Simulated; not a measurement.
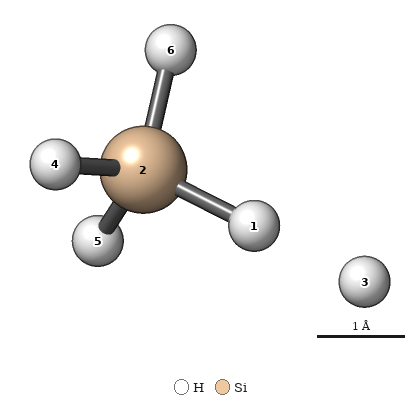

**Figure 1.** The starting structure (ball-and-stick view, seen at a tilt; atoms are numbered from 1 in the order of the input).

# Run report: SiH₅, molecular dynamics (part 1 of 3)

- system: SiH₅, multiplicity 2
- method: UKS PBE-D4/def2-TZVP

It belongs to a series of runs on one base structure; here: dynamics from the highest image of the converged band. Figures and captions count atoms from 1; the log counts them from 0 in places.

## The program's output
```
Engine: dft, aarch64-unknown-linux-gnu
Functional definition: PBE
  parameter kappa = 0.804
  parameter beta = 0.06672455060314922
  exchange = pbe_x(kappa = kappa, mu = beta*pi^2/3)
  correlation = pbe_c(beta = beta)
472 factors; their error is unknown
mean field evaluation 1: about -7950.7977 eV, gradient 9.9e0 eV
mean field evaluation 2: about -7951.3508 eV, gradient 6.1e0 eV
mean field evaluation 4: about -7951.6826 eV, gradient 2.5e-1 eV
mean field evaluation 8: about -7951.6761 eV, gradient 2.2e-3 eV
mean field -7951.67605713 eV, -292.2187052599 hartree, gradient 3.5e-5 eV, S^2 0.752356; 0 other end points of the search recorded, 0 dependent functions left out
the calculation of the forces begins
reference -7951.67609535 eV, -292.2187066645 hartree; 10, 9 occupied and 57, 58 virtual orbitals, 472 factors
md step     0: t =     0.00 fs  T =   100.0 K  F+E_penalty+E_count = -7951.73510306 eV  E_kin = 0.051704 eV  conserved = -7951.68339906 eV  (25 SCF iters)
these checks for a lower state are left out or cut short: starts, cluster_reference, orbital_swaps, neighbouring_geometries, increment
472 factors; their error is unknown
mean field evaluation 16: about -7951.6822 eV, gradient 5.2e-4 eV
mean field -7951.67488844 eV, -292.2186623114 hartree, gradient 7.1e-5 eV, S^2 0.752276; 0 other end points of the search recorded, 0 dependent functions left out
the calculation of the forces begins
reference -7951.67492666 eV, -292.2186637160 hartree; 10, 9 occupied and 57, 58 virtual orbitals, 472 factors
md step     1: t =     0.50 fs  T =    97.7 K  F+E_penalty+E_count = -7951.73392617 eV  E_kin = 0.050532 eV  conserved = -7951.68339399 eV  (24 SCF iters)
[... from here on the SCF iterations and repeated set-up lines of each step are left out, up to the last step ...]
md step     2: t =     1.00 fs  T =    91.2 K  F+E_penalty+E_count = -7951.73052542 eV  E_kin = 0.047159 eV  conserved = -7951.68336651 eV  (24 SCF iters)
md step     3: t =     1.50 fs  T =    81.3 K  F+E_penalty+E_count = -7951.72535868 eV  E_kin = 0.042039 eV  conserved = -7951.68331965 eV  (22 SCF iters)
md step     4: t =     2.00 fs  T =    69.5 K  F+E_penalty+E_count = -7951.71918453 eV  E_kin = 0.035924 eV  conserved = -7951.68326068 eV  (22 SCF iters)
md step     5: t =     2.50 fs  T =    57.5 K  F+E_penalty+E_count = -7951.71294607 eV  E_kin = 0.029746 eV  conserved = -7951.68320011 eV  (23 SCF iters)
md step     6: t =     3.00 fs  T =    47.3 K  F+E_penalty+E_count = -7951.70760548 eV  E_kin = 0.024456 eV  conserved = -7951.68314960 eV  (22 SCF iters)
md step     7: t =     3.50 fs  T =    40.3 K  F+E_penalty+E_count = -7951.70396194 eV  E_kin = 0.020843 eV  conserved = -7951.68311931 eV  (21 SCF iters)
md step     8: t =     4.00 fs  T =    37.5 K  F+E_penalty+E_count = -7951.70249490 eV  E_kin = 0.019380 eV  conserved = -7951.68311507 eV  (22 SCF iters)
md step     9: t =     4.50 fs  T =    38.9 K  F+E_penalty+E_count = -7951.70327280 eV  E_kin = 0.020136 eV  conserved = -7951.68313704 eV  (22 SCF iters)
md step    10: t =     5.00 fs  T =    44.0 K  F+E_penalty+E_count = -7951.70595038 eV  E_kin = 0.022771 eV  conserved = -7951.68317982 eV  (21 SCF iters)
md step    11: t =     5.50 fs  T =    51.5 K  F+E_penalty+E_count = -7951.70985334 eV  E_kin = 0.026620 eV  conserved = -7951.68323373 eV  (21 SCF iters)
md step    12: t =     6.00 fs  T =    59.6 K  F+E_penalty+E_count = -7951.71412717 eV  E_kin = 0.030839 eV  conserved = -7951.68328774 eV  (22 SCF iters)
md step    13: t =     6.50 fs  T =    66.9 K  F+E_penalty+E_count = -7951.71790995 eV  E_kin = 0.034578 eV  conserved = -7951.68333184 eV  (23 SCF iters)
md step    14: t =     7.00 fs  T =    71.8 K  F+E_penalty+E_count = -7951.72048987 eV  E_kin = 0.037131 eV  conserved = -7951.68335905 eV  (22 SCF iters)
md step    15: t =     7.50 fs  T =    73.6 K  F+E_penalty+E_count = -7951.72141692 eV  E_kin = 0.038051 eV  conserved = -7951.68336630 eV  (22 SCF iters)
md step    16: t =     8.00 fs  T =    71.9 K  F+E_penalty+E_count = -7951.72055437 eV  E_kin = 0.037200 eV  conserved = -7951.68335427 eV  (22 SCF iters)
md step    17: t =     8.50 fs  T =    67.2 K  F+E_penalty+E_count = -7951.71807110 eV  E_kin = 0.034744 eV  conserved = -7951.68332662 eV  (23 SCF iters)
md step    18: t =     9.00 fs  T =    60.1 K  F+E_penalty+E_count = -7951.71438651 eV  E_kin = 0.031098 eV  conserved = -7951.68328881 eV  (23 SCF iters)
md step    19: t =     9.50 fs  T =    51.9 K  F+E_penalty+E_count = -7951.71008546 eV  E_kin = 0.026838 eV  conserved = -7951.68324706 eV  (22 SCF iters)
md step    20: t =    10.00 fs  T =    43.7 K  F+E_penalty+E_count = -7951.70582042 eV  E_kin = 0.022613 eV  conserved = -7951.68320734 eV  (21 SCF iters)
md step    21: t =    10.50 fs  T =    36.8 K  F+E_penalty+E_count = -7951.70221607 eV  E_kin = 0.019041 eV  conserved = -7951.68317475 eV  (23 SCF iters)
md step    22: t =    11.00 fs  T =    32.2 K  F+E_penalty+E_count = -7951.69978681 eV  E_kin = 0.016634 eV  conserved = -7951.68315316 eV  (26 SCF iters)
md step    23: t =    11.50 fs  T =    30.4 K  F+E_penalty+E_count = -7951.69887444 eV  E_kin = 0.015730 eV  conserved = -7951.68314484 eV  (22 SCF iters)
md step    24: t =    12.00 fs  T =    31.8 K  F+E_penalty+E_count = -7951.69960996 eV  E_kin = 0.016459 eV  conserved = -7951.68315068 eV  (22 SCF iters)
md step    25: t =    12.50 fs  T =    36.2 K  F+E_penalty+E_count = -7951.70190088 eV  E_kin = 0.018731 eV  conserved = -7951.68316976 eV  (21 SCF iters)
md step    26: t =    13.00 fs  T =    43.0 K  F+E_penalty+E_count = -7951.70544508 eV  E_kin = 0.022245 eV  conserved = -7951.68319970 eV  (22 SCF iters)
md step    27: t =    13.50 fs  T =    51.3 K  F+E_penalty+E_count = -7951.70977000 eV  E_kin = 0.026533 eV  conserved = -7951.68323665 eV  (22 SCF iters)
md step    28: t =    14.00 fs  T =    60.0 K  F+E_penalty+E_count = -7951.71429509 eV  E_kin = 0.031020 eV  conserved = -7951.68327557 eV  (23 SCF iters)
md step    29: t =    14.50 fs  T =    67.9 K  F+E_penalty+E_count = -7951.71841273 eV  E_kin = 0.035102 eV  conserved = -7951.68331072 eV  (24 SCF iters)
md step    30: t =    15.00 fs  T =    74.0 K  F+E_penalty+E_count = -7951.72157997 eV  E_kin = 0.038244 eV  conserved = -7951.68333634 eV  (24 SCF iters)
md step    31: t =    15.50 fs  T =    77.5 K  F+E_penalty+E_count = -7951.72340886 eV  E_kin = 0.040061 eV  conserved = -7951.68334770 eV  (24 SCF iters)
md step    32: t =    16.00 fs  T =    78.1 K  F+E_penalty+E_count = -7951.72373985 eV  E_kin = 0.040398 eV  conserved = -7951.68334214 eV  (23 SCF iters)
md step    33: t =    16.50 fs  T =    76.1 K  F+E_penalty+E_count = -7951.72268134 eV  E_kin = 0.039361 eV  conserved = -7951.68332013 eV  (21 SCF iters)
md step    34: t =    17.00 fs  T =    72.2 K  F+E_penalty+E_count = -7951.72060011 eV  E_kin = 0.037315 eV  conserved = -7951.68328558 eV  (22 SCF iters)
md step    35: t =    17.50 fs  T =    67.3 K  F+E_penalty+E_count = -7951.71805686 eV  E_kin = 0.034811 eV  conserved = -7951.68324571 eV  (23 SCF iters)
md step    36: t =    18.00 fs  T =    62.8 K  F+E_penalty+E_count = -7951.71569252 eV  E_kin = 0.032483 eV  conserved = -7951.68320947 eV  (22 SCF iters)
md step    37: t =    18.50 fs  T =    59.8 K  F+E_penalty+E_count = -7951.71408804 eV  E_kin = 0.030903 eV  conserved = -7951.68318545 eV  (22 SCF iters)
md step    38: t =    19.00 fs  T =    58.9 K  F+E_penalty+E_count = -7951.71363110 eV  E_kin = 0.030452 eV  conserved = -7951.68317943 eV  (22 SCF iters)
md step    39: t =    19.50 fs  T =    60.4 K  F+E_penalty+E_count = -7951.71442648 eV  E_kin = 0.031234 eV  conserved = -7951.68319264 eV  (22 SCF iters)
md step    40: t =    20.00 fs  T =    63.9 K  F+E_penalty+E_count = -7951.71627628 eV  E_kin = 0.033055 eV  conserved = -7951.68322139 eV  (21 SCF iters)
md step    41: t =    20.50 fs  T =    68.6 K  F+E_penalty+E_count = -7951.71873612 eV  E_kin = 0.035478 eV  conserved = -7951.68325820 eV  (22 SCF iters)
md step    42: t =    21.00 fs  T =    73.4 K  F+E_penalty+E_count = -7951.72122987 eV  E_kin = 0.037936 eV  conserved = -7951.68329411 eV  (22 SCF iters)
md step    43: t =    21.50 fs  T =    77.1 K  F+E_penalty+E_count = -7951.72318846 eV  E_kin = 0.039867 eV  conserved = -7951.68332117 eV  (21 SCF iters)
md step    44: t =    22.00 fs  T =    79.0 K  F+E_penalty+E_count = -7951.72417438 eV  E_kin = 0.040840 eV  conserved = -7951.68333436 eV  (21 SCF iters)
md step    45: t =    22.50 fs  T =    78.6 K  F+E_penalty+E_count = -7951.72396192 eV  E_kin = 0.040630 eV  conserved = -7951.68333241 eV  (21 SCF iters)
md step    46: t =    23.00 fs  T =    75.9 K  F+E_penalty+E_count = -7951.72256058 eV  E_kin = 0.039243 eV  conserved = -7951.68331736 eV  (24 SCF iters)
md step    47: t =    23.50 fs  T =    71.4 K  F+E_penalty+E_count = -7951.72018692 eV  E_kin = 0.036894 eV  conserved = -7951.68329341 eV  (21 SCF iters)
md step    48: t =    24.00 fs  T =    65.6 K  F+E_penalty+E_count = -7951.71720208 eV  E_kin = 0.033937 eV  conserved = -7951.68326543 eV  (21 SCF iters)
md step    49: t =    24.50 fs  T =    59.6 K  F+E_penalty+E_count = -7951.71403641 eV  E_kin = 0.030799 eV  conserved = -7951.68323788 eV  (22 SCF iters)
md step    50: t =    25.00 fs  T =    54.0 K  F+E_penalty+E_count = -7951.71111895 eV  E_kin = 0.027905 eV  conserved = -7951.68321418 eV  (20 SCF iters)
md step    51: t =    25.50 fs  T =    49.6 K  F+E_penalty+E_count = -7951.70882210 eV  E_kin = 0.025626 eV  conserved = -7951.68319652 eV  (21 SCF iters)
md step    52: t =    26.00 fs  T =    46.9 K  F+E_penalty+E_count = -7951.70742440 eV  E_kin = 0.024238 eV  conserved = -7951.68318614 eV  (21 SCF iters)
md step    53: t =    26.50 fs  T =    46.2 K  F+E_penalty+E_count = -7951.70708907 eV  E_kin = 0.023906 eV  conserved = -7951.68318356 eV  (21 SCF iters)
md step    54: t =    27.00 fs  T =    47.7 K  F+E_penalty+E_count = -7951.70785423 eV  E_kin = 0.024665 eV  conserved = -7951.68318881 eV  (21 SCF iters)
md step    55: t =    27.50 fs  T =    51.1 K  F+E_penalty+E_count = -7951.70963217 eV  E_kin = 0.026431 eV  conserved = -7951.68320147 eV  (20 SCF iters)
md step    56: t =    28.00 fs  T =    56.1 K  F+E_penalty+E_count = -7951.71221692 eV  E_kin = 0.028996 eV  conserved = -7951.68322051 eV  (21 SCF iters)
md step    57: t =    28.50 fs  T =    62.0 K  F+E_penalty+E_count = -7951.71530226 eV  E_kin = 0.032058 eV  conserved = -7951.68324413 eV  (21 SCF iters)
md step    58: t =    29.00 fs  T =    68.2 K  F+E_penalty+E_count = -7951.71851238 eV  E_kin = 0.035243 eV  conserved = -7951.68326959 eV  (21 SCF iters)
md step    59: t =    29.50 fs  T =    73.8 K  F+E_penalty+E_count = -7951.72144698 eV  E_kin = 0.038154 eV  conserved = -7951.68329329 eV  (23 SCF iters)
md step    60: t =    30.00 fs  T =    78.2 K  F+E_penalty+E_count = -7951.72373916 eV  E_kin = 0.040428 eV  conserved = -7951.68331112 eV  (22 SCF iters)
md step    61: t =    30.50 fs  T =    80.8 K  F+E_penalty+E_count = -7951.72512034 eV  E_kin = 0.041801 eV  conserved = -7951.68331912 eV  (21 SCF iters)
md step    62: t =    31.00 fs  T =    81.6 K  F+E_penalty+E_count = -7951.72548119 eV  E_kin = 0.042167 eV  conserved = -7951.68331447 eV  (23 SCF iters)
md step    63: t =    31.50 fs  T =    80.5 K  F+E_penalty+E_count = -7951.72491423 eV  E_kin = 0.041618 eV  conserved = -7951.68329641 eV  (24 SCF iters)
md step    64: t =    32.00 fs  T =    78.2 K  F+E_penalty+E_count = -7951.72372236 eV  E_kin = 0.040455 eV  conserved = -7951.68326711 eV  (23 SCF iters)
md step    65: t =    32.50 fs  T =    75.7 K  F+E_penalty+E_count = -7951.72238183 eV  E_kin = 0.039150 eV  conserved = -7951.68323189 eV  (22 SCF iters)
md step    66: t =    33.00 fs  T =    74.0 K  F+E_penalty+E_count = -7951.72145759 eV  E_kin = 0.038259 eV  conserved = -7951.68319844 eV  (22 SCF iters)
md step    67: t =    33.50 fs  T =    74.1 K  F+E_penalty+E_count = -7951.72148272 eV  E_kin = 0.038308 eV  conserved = -7951.68317515 eV  (22 SCF iters)
md step    68: t =    34.00 fs  T =    76.7 K  F+E_penalty+E_count = -7951.72282828 eV  E_kin = 0.039659 eV  conserved = -7951.68316888 eV  (22 SCF iters)
md step    69: t =    34.50 fs  T =    82.0 K  F+E_penalty+E_count = -7951.72559827 eV  E_kin = 0.042416 eV  conserved = -7951.68318271 eV  (25 SCF iters)
md step    70: t =    35.00 fs  T =    89.7 K  F+E_penalty+E_count = -7951.72958301 eV  E_kin = 0.046368 eV  conserved = -7951.68321468 eV  (22 SCF iters)
md step    71: t =    35.50 fs  T =    98.7 K  F+E_penalty+E_count = -7951.73428968 eV  E_kin = 0.051032 eV  conserved = -7951.68325810 eV  (22 SCF iters)
md step    72: t =    36.00 fs  T =   107.8 K  F+E_penalty+E_count = -7951.73904603 eV  E_kin = 0.055743 eV  conserved = -7951.68330320 eV  (21 SCF iters)
md step    73: t =    36.50 fs  T =   115.7 K  F+E_penalty+E_count = -7951.74315048 eV  E_kin = 0.059811 eV  conserved = -7951.68333997 eV  (21 SCF iters)
md step    74: t =    37.00 fs  T =   121.2 K  F+E_penalty+E_count = -7951.74602716 eV  E_kin = 0.062666 eV  conserved = -7951.68336076 eV  (21 SCF iters)
md step    75: t =    37.50 fs  T =   123.7 K  F+E_penalty+E_count = -7951.74734492 eV  E_kin = 0.063983 eV  conserved = -7951.68336215 eV  (21 SCF iters)
md step    76: t =    38.00 fs  T =   123.3 K  F+E_penalty+E_count = -7951.74707176 eV  E_kin = 0.063726 eV  conserved = -7951.68334542 eV  (21 SCF iters)
md step    77: t =    38.50 fs  T =   120.2 K  F+E_penalty+E_count = -7951.74545749 eV  E_kin = 0.062142 eV  conserved = -7951.68331563 eV  (20 SCF iters)
md step    78: t =    39.00 fs  T =   115.4 K  F+E_penalty+E_count = -7951.74295766 eV  E_kin = 0.059678 eV  conserved = -7951.68327985 eV  (21 SCF iters)
md step    79: t =    39.50 fs  T =   110.0 K  F+E_penalty+E_count = -7951.74012558 eV  E_kin = 0.056881 eV  conserved = -7951.68324507 eV  (21 SCF iters)
md step    80: t =    40.00 fs  T =   105.0 K  F+E_penalty+E_count = -7951.73750310 eV  E_kin = 0.054286 eV  conserved = -7951.68321680 eV  (21 SCF iters)
md step    81: t =    40.50 fs  T =   101.2 K  F+E_penalty+E_count = -7951.73553387 eV  E_kin = 0.052336 eV  conserved = -7951.68319816 eV  (21 SCF iters)
md step    82: t =    41.00 fs  T =    99.3 K  F+E_penalty+E_count = -7951.73451201 eV  E_kin = 0.051322 eV  conserved = -7951.68319002 eV  (21 SCF iters)
md step    83: t =    41.50 fs  T =    99.4 K  F+E_penalty+E_count = -7951.73456582 eV  E_kin = 0.051374 eV  conserved = -7951.68319156 eV  (21 SCF iters)
md step    84: t =    42.00 fs  T =   101.5 K  F+E_penalty+E_count = -7951.73566812 eV  E_kin = 0.052467 eV  conserved = -7951.68320113 eV  (21 SCF iters)
md step    85: t =    42.50 fs  T =   105.3 K  F+E_penalty+E_count = -7951.73766125 eV  E_kin = 0.054444 eV  conserved = -7951.68321685 eV  (21 SCF iters)
md step    86: t =    43.00 fs  T =   110.3 K  F+E_penalty+E_count = -7951.74028727 eV  E_kin = 0.057050 eV  conserved = -7951.68323690 eV  (21 SCF iters)
md step    87: t =    43.50 fs  T =   116.0 K  F+E_penalty+E_count = -7951.74321850 eV  E_kin = 0.059959 eV  conserved = -7951.68325948 eV  (21 SCF iters)
md step    88: t =    44.00 fs  T =   121.5 K  F+E_penalty+E_count = -7951.74608886 eV  E_kin = 0.062806 eV  conserved = -7951.68328252 eV  (22 SCF iters)
md step    89: t =    44.50 fs  T =   126.2 K  F+E_penalty+E_count = -7951.74852910 eV  E_kin = 0.065226 eV  conserved = -7951.68330348 eV  (21 SCF iters)
md step    90: t =    45.00 fs  T =   129.4 K  F+E_penalty+E_count = -7951.75020895 eV  E_kin = 0.066890 eV  conserved = -7951.68331934 eV  (21 SCF iters)
md step    91: t =    45.50 fs  T =   130.7 K  F+E_penalty+E_count = -7951.75088618 eV  E_kin = 0.067559 eV  conserved = -7951.68332678 eV  (23 SCF iters)
md step    92: t =    46.00 fs  T =   129.8 K  F+E_penalty+E_count = -7951.75045767 eV  E_kin = 0.067135 eV  conserved = -7951.68332303 eV  (22 SCF iters)
md step    93: t =    46.50 fs  T =   127.1 K  F+E_penalty+E_count = -7951.74900160 eV  E_kin = 0.065695 eV  conserved = -7951.68330663 eV  (26 SCF iters)
md step    94: t =    47.00 fs  T =   122.9 K  F+E_penalty+E_count = -7951.74679687 eV  E_kin = 0.063518 eV  conserved = -7951.68327848 eV  (22 SCF iters)
md step    95: t =    47.50 fs  T =   118.1 K  F+E_penalty+E_count = -7951.74430549 eV  E_kin = 0.061063 eV  conserved = -7951.68324238 eV  (22 SCF iters)
md step    96: t =    48.00 fs  T =   113.9 K  F+E_penalty+E_count = -7951.74210980 eV  E_kin = 0.058905 eV  conserved = -7951.68320493 eV  (22 SCF iters)
md step    97: t =    48.50 fs  T =   111.5 K  F+E_penalty+E_count = -7951.74080775 eV  E_kin = 0.057633 eV  conserved = -7951.68317438 eV  (20 SCF iters)
```

The PBE-D4/def2-TZVP dynamics run behind this (6 atoms in its input) needed 2.4 min (wall time) on 2 threads of Arm Neoverse V1, with a peak memory of 0.11 GiB. Launch command: `dft run input.yaml --threads 2 --pin off --max-ram 3072MiB --backend cpu --events-out ev --progress --plain --runs-dir out`. The host was shared, and the program was a development build.
